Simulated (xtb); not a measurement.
# C5H8O (propargylethyl ether), step by step

Wanted: a structure relaxation (GFN2-xTB), then vibrational wavenumbers, then the harmonic vibrations of C5H8O (propargylethyl ether). 

The results are computed with xtb 6.7.1.

1 further run of the same task is left out (it didn't finish).

### 1 The system as given

The species is C5H8O (14 atoms), meant as a singlet with charge 0. SMILES: `C#CCOCC`. Geometry: relaxed at PBE0-D4/def2-TZVP. This is one conformer, not always the lowest. The run starts from this shape.

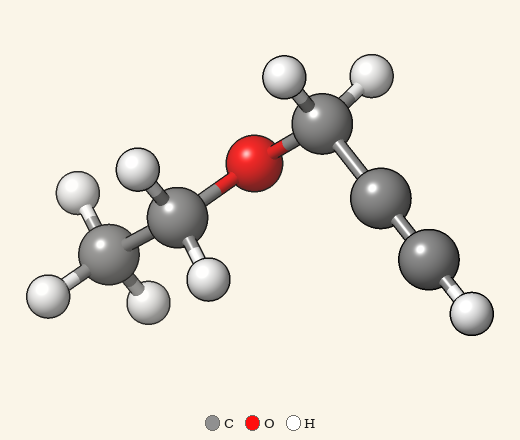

Viewed from a chosen angle; carbon grey, oxygen red, hydrogen white.

### 2 A structure relaxation at GFN2-xTB (ALPB furane) (run 1)

.CHRG

```
0
```

.UHF

```
0
```

mol.xyz

```xyz
14
C5H8O
C     -1.50710000    -2.07810000     1.52940000
C     -0.76360000    -1.81570000     0.62460000
C      0.14200000    -1.49450000    -0.47760000
O      0.04120000    -0.17130000    -0.92830000
C      0.47890000     0.77860000     0.02070000
C      0.34580000     2.15100000    -0.58520000
H     -2.16990000    -2.31200000     2.32880000
H     -0.09240000    -2.13210000    -1.33370000
H      1.17350000    -1.72330000    -0.16760000
H      1.52550000     0.57100000     0.29260000
H     -0.12100000     0.69680000     0.93670000
H      0.68230000     2.91060000     0.12360000
H      0.94670000     2.23380000    -1.49280000
H     -0.69510000     2.35600000    -0.84230000
```

Started as:

```sh
$ xtb mol.xyz --gfn 2 --opt vtight --alpb furane > xtb.out 2> xtb.err
```

What it wrote:

```text
* xtb version 6.7.1
[...]
      * Solvation model:               ALPB
        Solvent                        furane
[...]
        Solvent mass                       6.8070E+01 g/mol
[...]
          :  # basis functions                  32          :
[...]
          :  # electrons                        34          :
[...]
          :  Hamiltonian                  GFN2-xTB          :
[...]
          :  net charge                          0          :
          :  unpaired electrons                  0          :
[...]
   *** convergence criteria satisfied after 11 iterations ***
[...]
   *** GEOMETRY OPTIMIZATION CONVERGED AFTER 15 ITERATIONS ***
[...]
   *** convergence criteria satisfied after 3 iterations ***
[...]
         ::                     SUMMARY                     ::
         :::::::::::::::::::::::::::::::::::::::::::::::::::::
         :: total energy             -18.774528974794 Eh    ::
         :: w/o Gsasa/hb/shift       -18.767030082119 Eh    ::
         :: gradient norm              0.000109233145 Eh/a0 ::
         :: HOMO-LUMO gap              6.408491317935 eV    ::
         ::.................................................::
         :: SCC energy               -19.074842681136 Eh    ::
         :: -> isotropic ES            0.024616026574 Eh    ::
         :: -> anisotropic ES          0.001810814936 Eh    ::
         :: -> anisotropic XC          0.011636613394 Eh    ::
         :: -> dispersion             -0.007156183397 Eh    ::
         :: -> Gsolv                  -0.010912637257 Eh    ::
         ::    -> Gelec               -0.003413744582 Eh    ::
         ::    -> Gsasa               -0.009483437281 Eh    ::
         ::    -> Ghb                 -0.000002060315 Eh    ::
         ::    -> Gshift               0.001986604922 Eh    ::
[...]
        17        2.0000           -0.4052277             -11.0268 (HOMO)
        18                         -0.1697200              -4.6183 (LUMO)
[...]
     #   Z          covCN         q      C6AA      α(0)
     1   6          1.909    -0.104    33.981     9.414
     2   6          1.960    -0.037    32.050     9.142
     3   6          3.697     0.098    19.120     6.254
     4   8          1.700    -0.353    19.936     6.028
     5   6          3.693     0.091    19.241     6.276
     6   6          3.751    -0.113    22.724     6.798
     7   1          0.928     0.089     1.883     2.146
     8   1          0.924     0.075     2.029     2.227
     9   1          0.923     0.046     2.368     2.407
    10   1          0.923     0.020     2.731     2.585
    11   1          0.923     0.025     2.661     2.551
    12   1          0.925     0.051     2.306     2.375
    13   1          0.925     0.055     2.258     2.350
    14   1          0.925     0.055     2.261     2.352
[...]
molecular dipole:
                 x           y           z       tot (Debye)
 q only:        0.220       0.012       0.323
   full:        0.285      -0.052       0.462       1.386
molecular quadrupole (traceless):
[...]
          | TOTAL ENERGY              -18.774528974794 Eh   |
          | GRADIENT NORM               0.000109233145 Eh/α |
          | HOMO-LUMO GAP               6.408491317935 eV   |
           -------------------------------------------------
[...]
```

Standard error:

```text
normal termination of xtb
```

It also wrote xtbopt.xyz:

```text
14
 energy: -18.774528974794 gnorm: 0.000109233145 xtb: 6.7.1 (unknown-commit)
C           -1.51211189758091       -2.04196265333812        1.52099087942961
C           -0.75552539438917       -1.84584426431035        0.61398381285538
C            0.15181013155805       -1.52294323622511       -0.47867634812773
O            0.04949092957942       -0.18061946026613       -0.91905496072224
C            0.48930061902617        0.77607751909831        0.03014129980162
C            0.33278538574736        2.15998959663847       -0.57837375513405
H           -2.17352830254867       -2.25286569857547        2.30820479763075
H           -0.09752378984285       -2.13275970358101       -1.35288308488909
H            1.18552001727075       -1.74356512226063       -0.16367308845452
H            1.54398930257320        0.58252942487411        0.28363649997497
H           -0.10666874283969        0.68923146707383        0.95013299630017
H            0.66902790495328        2.91278993284096        0.12876289043755
H            0.92080505381805        2.23303968350478       -1.48953627466492
H           -0.71057121732530        2.33770251452611       -0.82475566443746
```

It took 0.15 s on 1 thread of Arm Neoverse N1, shared host.

Step by step:

```
step  energy from the first frame kept (eV)
   0                                 0.0000
   1                                -0.0147
   2                                -0.0173
   3                                -0.0177
   4                                -0.0181
   5                                -0.0183
   6                                -0.0186
   7                                -0.0187
   8                                -0.0187
   9                                -0.0187
  10                                -0.0188
  11                                -0.0188
  12                                -0.0188
  13                                -0.0188
  14                                -0.0188
```

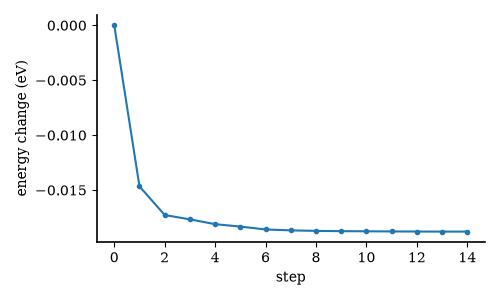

Energy along the run.

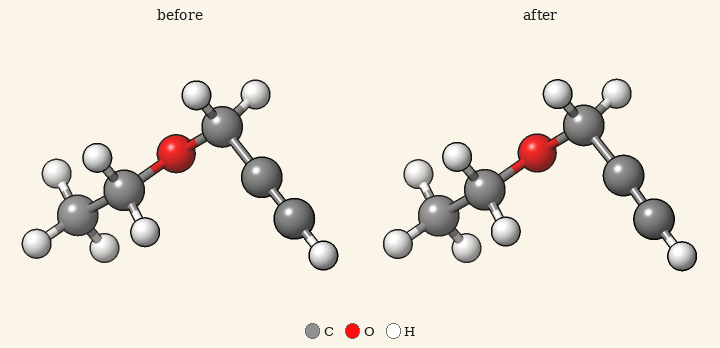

Before and after, at one scale.

After the run. Bond lengths: C1–C2 1.197 Å, C2–C3 1.457 Å, C3–O4 1.416 Å, O4–C5 1.418 Å, C5–C6 1.520 Å, C1–H7 1.050 Å, C3–H8 1.095 Å, C3–H9 1.103 Å, C5–H10 1.102 Å, C5–H11 1.100 Å, C6–H12 1.086 Å, C6–H13 1.087 Å, C6–H14 1.087 Å. Some angles: C1–C2–C3 176.6°, C2–C3–O4 113.5°, C3–O4–C5 114.1°, O4–C5–C6 108.3°, C2–C1–H7 177.8°, C2–C3–H8 109.5°, C2–C3–H9 109.0°, O4–C3–H8 105.3°, O4–C3–H9 110.2°, O4–C5–H10 109.4°.

### 3 Vibrational wavenumbers at GFN2-xTB (ALPB furane) (run 2)

geom.xyz

```xyz
14

C     -1.51211200    -2.04196300     1.52099100
C     -0.75552500    -1.84584400     0.61398400
C      0.15181000    -1.52294300    -0.47867600
O      0.04949100    -0.18061900    -0.91905500
C      0.48930100     0.77607800     0.03014100
C      0.33278500     2.15999000    -0.57837400
H     -2.17352800    -2.25286600     2.30820500
H     -0.09752400    -2.13276000    -1.35288300
H      1.18552000    -1.74356500    -0.16367300
H      1.54398900     0.58252900     0.28363600
H     -0.10666900     0.68923100     0.95013300
H      0.66902800     2.91279000     0.12876300
H      0.92080500     2.23304000    -1.48953600
H     -0.71057100     2.33770300    -0.82475600
```

Started as:

```sh
$ xtb geom.xyz --hess --gfn 2 --alpb furane -P 1 > out.txt 2> xtb.err
```

What it wrote, shortened:

```text
* xtb version 6.7.1
[...]
      * Solvation model:               ALPB
        Solvent                        furane
[...]
        Solvent mass                       6.8070E+01 g/mol
[...]
          :  # basis functions                  32          :
[...]
          :  # electrons                        34          :
[...]
          :  Hamiltonian                  GFN2-xTB          :
[...]
          :  net charge                          0          :
          :  unpaired electrons                  0          :
[...]
   *** convergence criteria satisfied after 11 iterations ***
[...]
         ::                     SUMMARY                     ::
         :::::::::::::::::::::::::::::::::::::::::::::::::::::
         :: total energy             -18.774528974787 Eh    ::
         :: w/o Gsasa/hb/shift       -18.767030082348 Eh    ::
         :: gradient norm              0.000109550498 Eh/a0 ::
         :: HOMO-LUMO gap              6.408476153947 eV    ::
         ::.................................................::
         :: SCC energy               -19.074842512900 Eh    ::
         :: -> isotropic ES            0.024616326408 Eh    ::
         :: -> anisotropic ES          0.001810828439 Eh    ::
         :: -> anisotropic XC          0.011636633581 Eh    ::
         :: -> dispersion             -0.007156185119 Eh    ::
         :: -> Gsolv                  -0.010912636263 Eh    ::
         ::    -> Gelec               -0.003413743824 Eh    ::
         ::    -> Gsasa               -0.009483437031 Eh    ::
         ::    -> Ghb                 -0.000002060329 Eh    ::
         ::    -> Gshift               0.001986604922 Eh    ::
[...]
        17        2.0000           -0.4052278             -11.0268 (HOMO)
        18                         -0.1697202              -4.6183 (LUMO)
[...]
molecular dipole:
                 x           y           z       tot (Debye)
 q only:        0.220       0.012       0.323
   full:        0.285      -0.052       0.462       1.386
molecular quadrupole (traceless):
[...]
          | TOTAL ENERGY              -18.774528973641 Eh   |
          | TOTAL ENTHALPY            -18.651906907279 Eh   |
          | TOTAL FREE ENERGY         -18.691942212373 Eh   |
          | GRADIENT NORM               0.000108551169 Eh/α |
[...]
```

Standard error:

```text
normal termination of xtb
```

It took 0.59 s on 1 thread of Arm Neoverse N1, shared host.

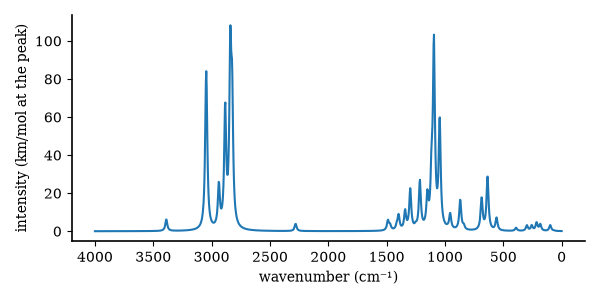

Harmonic infrared spectrum, unscaled, lines broadened by 10 cm⁻¹.

### 4 Vibrational wavenumbers at GFN2-xTB (ALPB furane) (run 3)

input.inp

```
$thermo
   temp=298.15,400.0,600.0,800.0,1000.0,1500.0
$end
```

mol.xyz

```xyz
14
C5H8O
C     -1.512112    -2.041963     1.520991
C     -0.755525    -1.845844     0.613984
C      0.151810    -1.522943    -0.478676
O      0.049491    -0.180619    -0.919055
C      0.489301     0.776078     0.030141
C      0.332785     2.159990    -0.578374
H     -2.173528    -2.252866     2.308205
H     -0.097524    -2.132760    -1.352883
H      1.185520    -1.743565    -0.163673
H      1.543989     0.582529     0.283636
H     -0.106669     0.689231     0.950133
H      0.669028     2.912790     0.128763
H      0.920805     2.233040    -1.489536
H     -0.710571     2.337703    -0.824756
```

Started as:

```sh
$ xtb mol.xyz --uhf 0 --gfn 2 --alpb furane -I input.inp --hess > out.txt 2> xtb.err
```

What it wrote, shortened:

```text
* xtb version 6.7.1
[...]
      * Solvation model:               ALPB
        Solvent                        furane
[...]
        Solvent mass                       6.8070E+01 g/mol
[...]
          :  # basis functions                  32          :
[...]
          :  # electrons                        34          :
[...]
          :  Hamiltonian                  GFN2-xTB          :
[...]
          :  net charge                          0          :
          :  unpaired electrons                  0          :
[...]
   *** convergence criteria satisfied after 11 iterations ***
[...]
         ::                     SUMMARY                     ::
         :::::::::::::::::::::::::::::::::::::::::::::::::::::
         :: total energy             -18.774528974787 Eh    ::
         :: w/o Gsasa/hb/shift       -18.767030082348 Eh    ::
         :: gradient norm              0.000109550498 Eh/a0 ::
         :: HOMO-LUMO gap              6.408476153947 eV    ::
         ::.................................................::
         :: SCC energy               -19.074842512900 Eh    ::
         :: -> isotropic ES            0.024616326408 Eh    ::
         :: -> anisotropic ES          0.001810828439 Eh    ::
         :: -> anisotropic XC          0.011636633581 Eh    ::
         :: -> dispersion             -0.007156185119 Eh    ::
         :: -> Gsolv                  -0.010912636263 Eh    ::
         ::    -> Gelec               -0.003413743824 Eh    ::
         ::    -> Gsasa               -0.009483437031 Eh    ::
         ::    -> Ghb                 -0.000002060329 Eh    ::
         ::    -> Gshift               0.001986604922 Eh    ::
[...]
        17        2.0000           -0.4052278             -11.0268 (HOMO)
        18                         -0.1697202              -4.6183 (LUMO)
[...]
molecular dipole:
                 x           y           z       tot (Debye)
 q only:        0.220       0.012       0.323
   full:        0.285      -0.052       0.462       1.386
molecular quadrupole (traceless):
[...]
          | TOTAL ENERGY              -18.774528973641 Eh   |
          | TOTAL ENTHALPY            -18.549955243310 Eh   |
          | TOTAL FREE ENERGY         -18.934934381333 Eh   |
          | GRADIENT NORM               0.000108551169 Eh/α |
[...]
```

Standard error:

```text
normal termination of xtb
```

Run time: 0.59 s. Hardware: 1 thread of Arm Neoverse N1, shared host.

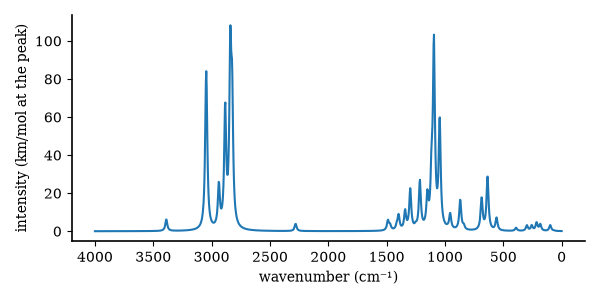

Harmonic infrared spectrum, unscaled, lines broadened by 10 cm⁻¹.

### 5 Outcome

| quantity | value |
| --- | --- |
| run 1, GFN2-xTB: total energy at the end | -18.77453 Eh |
| run 1, GFN2-xTB: dipole moment | 1.39 D |
| run 1, GFN2-xTB: HOMO energy | -11.03 eV |
| run 1, GFN2-xTB: LUMO energy | -4.62 eV |
| run 1, GFN2-xTB: HOMO–LUMO gap | 6.41 eV |
| run 1, GFN2-xTB: dispersion energy | -18.79 kJ/mol |
| run 1, GFN2-xTB: solvent term in the energy | -28.7 kJ/mol |
| run 1, GFN2-xTB: mean polarisability (D4 model) | 62.9 bohr³ |
| run 2, GFN2-xTB: lowest harmonic wavenumber | 64 cm⁻¹ |
| run 2, GFN2-xTB: highest harmonic wavenumber | 3388 cm⁻¹ |
| run 2, GFN2-xTB: zero-point energy | 299.6 kJ/mol |

In words: The optimisation (run 1, GFN2-xTB) took 15 steps and changed the energy by -0.019 eV. All 36 modes (run 2, GFN2-xTB) are real, so the shape is a minimum at this level. All 36 modes (run 3, GFN2-xTB) are real, so the shape is a minimum at this level.
